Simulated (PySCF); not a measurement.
NMR shielding calculation of C4H5N

System: C4H5N (trans-crotononitrile).
Method: GIAO LC-wPBE/ANO-RCC-VDZP NMR shielding, non-relativistic, IEF-PCM cyclohexane (PySCF 2.14.0).

The geometry comes from this level: GFN2-xTB. It belongs to a series of runs on one base structure; here: solvent cyclohexane; LC-wPBE/ANO-RCC-VDZP. Figures and captions count atoms from 1; the log counts them from 0 in places.

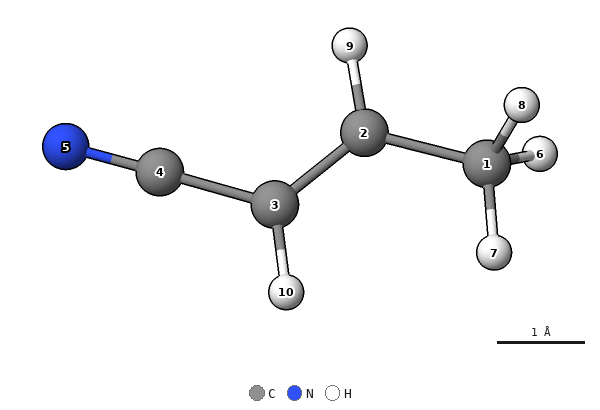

Fig. 1: The structure as given in the input (ball-and-stick view, seen at a tilt; atoms are numbered from 1 in the order of the input).

### Input file
```
{"job": {"kind": "nmr", "xc": "LC-wPBE", "basis": "ANO-RCC-VDZP", "solvent": "cyclohexane", "pop": true}, "charge": 0, "multiplicity": 1}
C     -1.363471     0.057454     0.703495
C     -0.149895    -0.400716    -0.019359
C      0.867270     0.393268    -0.352539
C      2.003989    -0.075660    -1.036863
N      2.935612    -0.447399    -1.593538
H     -2.251372    -0.147998     0.105626
H     -1.319549     1.122076     0.920863
H     -1.467872    -0.493426     1.638359
H     -0.115331    -1.451913    -0.277451
H      0.869500     1.448969    -0.111121
```

The first line tells a small driver script what to run in PySCF; the rest is the geometry in Å.

Machine: 1 CPU thread, shared host.

Run as:
```bash
OMP_NUM_THREADS=1 python <driver script> task.json out
```

### Output
```
coarse grid: 8512 points
cycle   1  E = -210.0060731229  dE =  8.068e-01  |g| = 4.778e-01  |ddm| = 4.416e+00
cycle   2  E = -209.9803959350  dE =  2.568e-02  |g| = 6.615e-01  |ddm| = 9.923e-01
cycle   3  E = -210.0697355954  dE = -8.934e-02  |g| = 3.448e-02  |ddm| = 4.536e-01
cycle   4  E = -210.0702195255  dE = -4.839e-04  |g| = 1.861e-02  |ddm| = 8.012e-02
cycle   5  E = -210.0703136850  dE = -9.416e-05  |g| = 6.531e-03  |ddm| = 2.354e-02
cycle   6  E = -210.0703265594  dE = -1.287e-05  |g| = 1.098e-03  |ddm| = 8.344e-03
cycle   7  E = -210.0703272784  dE = -7.191e-07  |g| = 4.899e-04  |ddm| = 2.574e-03
final grid: 82688 points
cycle   8  E = -210.0615961926  dE = -3.809e-05  |g| = 3.456e-03  |ddm| = 3.206e-02
cycle   9  E = -210.0615983498  dE = -2.157e-06  |g| = 2.347e-03  |ddm| = 4.494e-03
cycle  10  E = -210.0615995227  dE = -1.173e-06  |g| = 6.732e-04  |ddm| = 1.857e-03
cycle  11  E = -210.0615996115  dE = -8.887e-08  |g| = 2.678e-04  |ddm| = 6.517e-04
cycle  12  E = -210.0615996291  dE = -1.760e-08  |g| = 5.994e-05  |ddm| = 2.634e-04
cycle  13  E = -210.0615996301  dE = -9.130e-10  |g| = 1.234e-05  |ddm| = 6.243e-05
```

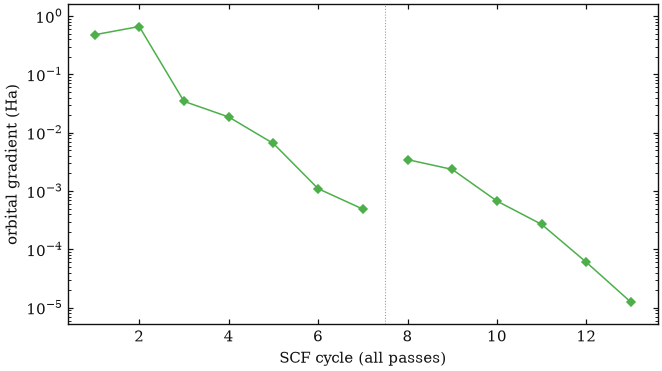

Fig. 2: Convergence of the self-consistent field: orbital gradient against the SCF cycle. The dotted line marks the change from a coarse to the final integration grid. The first 7 cycles use a coarse grid, the final grid takes over at cycle 8, and the field converges after 13 cycles in all.

```
converged SCF energy = -210.0615996301

GIAO shielding tensors (ppm)
atom      isotropic    diamagn.    paramagn.     s11        s22        s33       span
  0 C      175.648     241.950     -66.302    163.228    170.186    193.531     30.303
  1 C       29.595     247.958    -218.363   -105.483     20.674    173.593    279.076
  2 C       90.614     253.448    -162.834    -16.977    121.401    167.419    184.396
  3 C       75.473     259.996    -184.523    -38.694    -32.064    297.179    335.873
  4 N       -6.859     336.943    -343.802   -151.411   -123.082    253.918    405.329
  5 H       29.837      29.092       0.745     26.284     27.495     35.731      9.447
  6 H       29.866      30.749      -0.883     26.118     29.458     34.022      7.903
  7 H       29.835      29.096       0.739     26.289     27.486     35.731      9.442
  8 H       24.372      32.380      -8.008     21.106     23.865     28.146      7.040
  9 H       26.014      32.418      -6.404     23.568     25.561     28.913      5.345
```

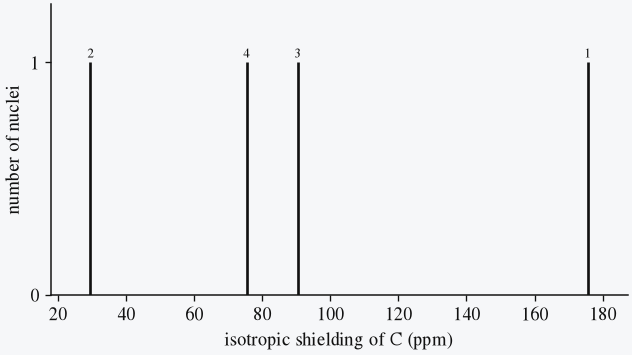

Fig. 3: Isotropic shieldings of the carbon nuclei in this fixed geometry, labelled by atom number; shielding grows to the right, so chemical shift grows to the left. The least shielded is C2 (29.6 ppm), the most shielded C1 (175.6 ppm).

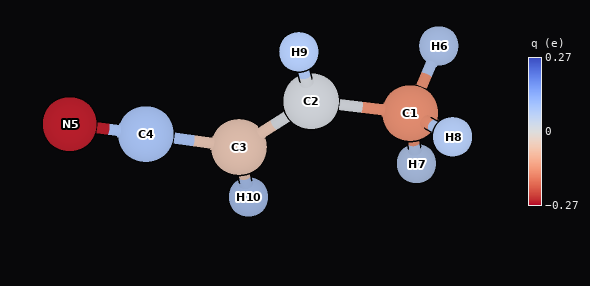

Fig. 4: Hirshfeld charges, as the colour of each atom (ball-and-stick view, seen at a tilt; atoms are numbered from 1 in the order of the input). By element: C −0.14 to +0.08, N −0.26 and H +0.06 to +0.08 e.

### Summary

| quantity | value |
| --- | --- |
| outcome | converged |
| total energy | −210.061600 hartree |
| HOMO | −10.43 eV |
| LUMO | 1.24 eV |
| dipole moment | 5.25 D |
| isotropic shielding, C | 29.6 to 175.6 ppm |
| isotropic shielding, N | −6.9 ppm |
| isotropic shielding, H | 24.4 to 29.9 ppm |
| wall time | 16 s |
| peak memory | 0.54 GiB |

### Remarks

Settings chosen away from the usual ones: solvent cyclohexane; LC-wPBE/ANO-RCC-VDZP.

Hardware: one thread of Arm Neoverse V1. The machine was shared with other jobs.
